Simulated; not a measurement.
# Band structure of Ga₂S₂ 4 layers

Ga₂S₂ 4 layers, with a = 3.592 Å in the plane. The plot shows bands taken from a PBE calculation by the program (a plane-wave cutoff of 420 eV and 18 × 18 × 1 k-points). Zero is the top of the valence band.

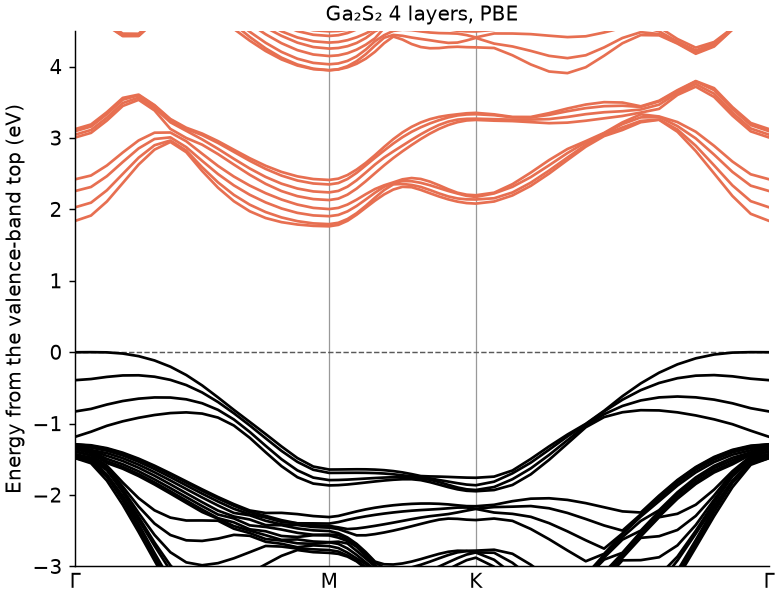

**Where on the path does the valence band peak?** Between Γ and K (about 6 % of the way from Γ).

**Where is the bottom of the conduction band?** At M.

**Is the gap on this path direct, and how large is it?** Indirect, 1.76 eV; the smallest vertical gap is 1.84 eV.

Gaps from PBE tend to fall short of measured ones, often by a third or more.

Measured cost: 2.4 min on 4 threads of Intel Xeon Platinum 8488C (Sapphire Rapids), shared host (SCF, bands and DOS, PBE-D3(BJ), GaS, 16 atoms, k-mesh 18×18×1, cutoff 420 eV).
